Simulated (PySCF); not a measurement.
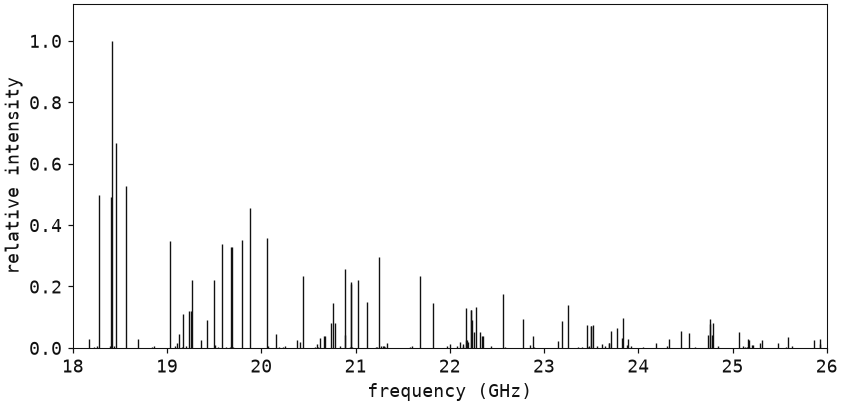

Simulated rotational absorption lines between 18 and 26 GHz at 1.5 K: rigid rotor with the equilibrium constants and dipole of one optimised conformer (PBE0-D3(BJ)/def2-SVP, PySCF), commonest isotopes; no centrifugal distortion, hyperfine structure, internal rotation or nuclear-spin weights; lines within 1 MHz of each other are summed.

### Which molecule gives this spectrum?
A. CH₇FGeSi, SMILES C[Si@H](F)[GeH3], singlet
B. C₈H₇FSi, SMILES FC1=Cc2ccccc2[SiH2]1
C. C₇H₇F (2-methyl-1-fluorobenzene), SMILES Cc1ccccc1F
D. CH₁₂B₂N₂Si, SMILES [SiH3]C[BH-]1[NH2+][BH2-][NH2+]1

Option B. Rotational constants A, B, C = 2.670, 0.8256, 0.6353 GHz, |μa|, |μb|, |μc| = 1.54, 0.19, 0.00 D.

Known limits of this run: coarse grid, loose stop and no frequency check, small forces are noise and the end may be a saddle.

Timing: 4 timed runs behind this (PBE0-D3(BJ)/def2-SVP geometry optimisation; inputs of 11 to 18 atoms) took 49 s to 3 min of wall time each, on one thread (processor not recorded).
